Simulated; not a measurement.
The Pu⁶⁷⁺ ion in the configuration [Ar] 3d9 (3d3/2: 4, 3d5/2: 5). Level of theory: Dirac Kohn-Sham, BLYP, spin-unpolarised, spherical densities, finite nucleus. Computed with the in-house radial solver.

```
Z 94
configuration [Ar] 3d4 3d5
relativity Dirac
functional b88,lyp
spin unpolarised
j_filling energy
nucleus finite rms 5.8948 fm
c 137.035999084
```

Wanted: the large and small radial components of the 3d3/2 spinor.

The spinor has κ = 2: the large component has l = 2 and 0 radial nodes, the small one has l = 1. The small component carries 0.98 % of the norm; ⟨r⟩ = 0.126 bohr and the eigenvalue is −8133 eV.

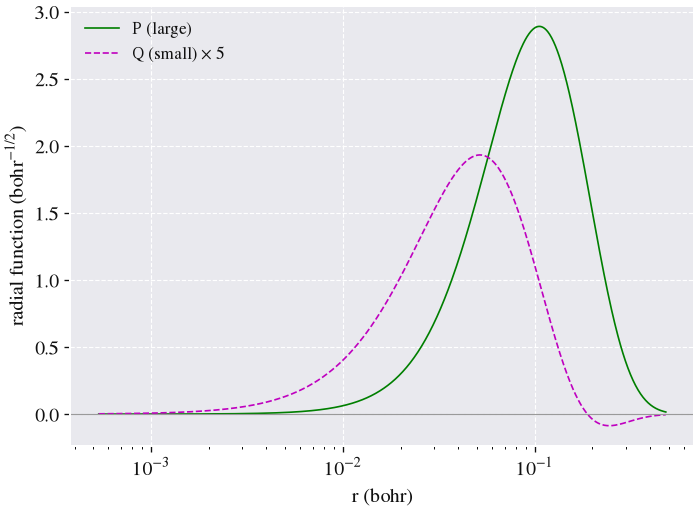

Cost: the run behind this took 0.09 s (wall time) on one thread (processor not recorded).
